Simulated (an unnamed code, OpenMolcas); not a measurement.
**Errors in the atomisation enthalpy at 298 K**

6 molecules of light elements (H to F); the atomisation enthalpy at 298 K in kJ/mol, computed less measured. Shapes, held fixed at every level: PBE0-D4/def2-TZVP. Flexible molecules stand in one conformer, not always the lowest. Thermal terms are harmonic and unscaled (B3LYP/6-31G*, PBE/def2-SVP, PBE0-D4/def2-TZVP); the spin-orbit lowering of the free atoms is taken from their spectra. Programs: unnamed code, OpenMolcas 26.06. Measured values: Active Thermochemical Tables, CRC Handbook of Chemistry and Physics.

Levels: A = HF/STO-3G; B = HF/def2-TZVPP; C = BLYP/def2-SVP; D = r2SCAN-D4/def2-TZVPP; E = CCSD(T)/CBS estimate.

```json
{"molecule": "C2H3F3 (1,1,2-trifluoroethane)", "from tabulated heats": "3057", "A": "-812", "B": "-969", "C": "-21", "D": "-53", "E": "-66"}
{"molecule": "C3H3NO (oxazole)", "from tabulated heats": "3542", "A": "-1057", "B": "-1206", "C": "+61", "D": "+19", "E": "-16"}
{"molecule": "C4H5N (3-butenenitrile)", "from tabulated heats": "4270", "A": "-865", "B": "-1248", "C": "+8", "D": "-6", "E": "-16"}
{"molecule": "C4H6 (cyclobutene)", "from tabulated heats": "4019", "A": "-400", "B": "-1075", "C": "-34", "D": "+1", "E": "-17"}
{"molecule": "C3H8 (propane)", "from tabulated heats": "3999", "A": "-128", "B": "-975", "C": "-55", "D": "-1", "E": "-4"}
{"molecule": "C3H9N (propylamine)", "from tabulated heats": "4655", "A": "-505", "B": "-1294", "C": "-51", "D": "-12", "E": "-6"}
```

(1) Sum up the errors.

## Answers

(1) 
```json
{"level": "HF/STO-3G", "kind": "Hartree–Fock", "mean error": "-627.8", "mean absolute error": "627.8", "worst case": "C3H3NO"}
{"level": "HF/def2-TZVPP", "kind": "Hartree–Fock", "mean error": "-1127.8", "mean absolute error": "1127.8", "worst case": "C3H9N"}
{"level": "BLYP/def2-SVP", "kind": "GGA", "mean error": "-15.3", "mean absolute error": "38.3", "worst case": "C3H3NO"}
{"level": "r2SCAN-D4/def2-TZVPP", "kind": "meta-GGA", "mean error": "-8.7", "mean absolute error": "15.3", "worst case": "C2H3F3"}
{"level": "CCSD(T)/CBS estimate", "kind": "coupled cluster or CI", "mean error": "-20.8", "mean absolute error": "20.8", "worst case": "C2H3F3"}
```

On this set r2SCAN-D4/def2-TZVPP has the smallest mean absolute error and HF/def2-TZVPP the largest. HF/STO-3G is too low in 6 of 6; HF/def2-TZVPP is too low in 6 of 6; BLYP/def2-SVP is too low in 4 of 6; r2SCAN-D4/def2-TZVPP is too low in 4 of 6; CCSD(T)/CBS estimate is too low in 6 of 6. The CCSD(T) estimate runs low because cores are frozen (4 to 5 kJ/mol a carbon) and zero-point terms are unscaled, so a functional's lead of this size is partly cancellation. Heats of the atoms come from ATcT where it has them. The levels differ in basis as well as in method. The tabulated value of C2H3F3 is in doubt (older tables, estimates, or at odds with other calculations) and kept here. Over the 5 molecules whose values aren't doubted the mean absolute errors are A 591.0; B 1159.6; C 41.8; D 7.8; E 11.8. For HF/def2-TZVPP the error tends to grow with the atomisation enthalpy. Hartree–Fock lacks correlation and underbinds. The CBS estimate extrapolates MP2 from def2-TZVPP and def2-QZVPP and adds CCSD(T) − MP2 in the triple-zeta set, cores frozen. The set is small.

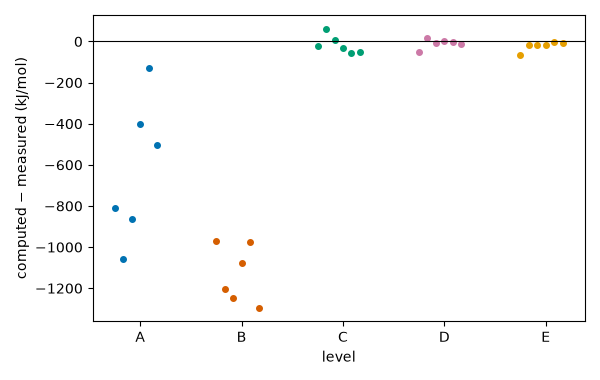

Errors of each level, one point a molecule.

Run times, on various Arm Neoverse and Intel Xeon processors (where recorded): r2SCAN-D4/def2-TZVPP single point in the unnamed code (6 runs, 8 to 13 atoms), 2.4 to 7 s each on 2 to 4 threads; CCSD(T)/def2-TZVPP single point in the unnamed code (6 runs, 8 to 13 atoms), 28 s to 2.5 min each on 2 to 4 threads; PBE0-D4/def2-TZVP vibrational analysis in the unnamed code (4 runs, 8 to 11 atoms), 59 s to 1.9 min each on 2 threads. Each time covers all that its run computed. Some hosts were shared, so the times are rough. The unnamed code was a development build.
